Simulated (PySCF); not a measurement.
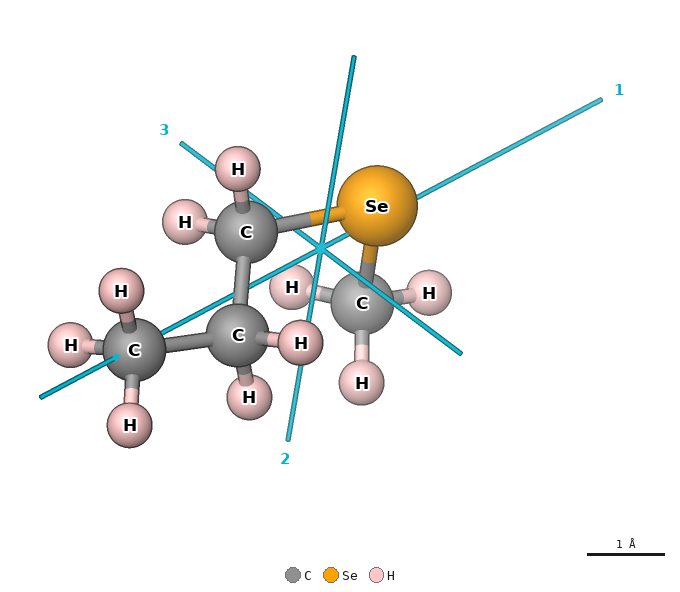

The three principal axes of inertia are drawn and numbered. Depth is shown by fading: the farther an atom, the more it takes the colour of the background. The geometry was computed by an optimisation with PBE0-D3(BJ)/def2-SVP. No frequency run is at hand to confirm it as a minimum. Masses are those of the most abundant isotopes; constants are for the rigid equilibrium geometry.

Question: Which line is the a axis (least moment of inertia), which b and which c?

Answer: a is line 1, b is line 2, c is line 3; the moments are 72.9, 349, 393 u Å².

Question: What kind of rotor is it, and what are its rotational constants in GHz?

Answer: An asymmetric top (C1): A = 6.93, B = 1.45, C = 1.29 GHz. Ray's parameter κ is −0.94, close to the prolate limit.

Run time: the PBE0-D3(BJ)/def2-SVP geometry optimisation behind this (15 atoms in its input) took 38 s of wall time on one thread (processor not recorded).
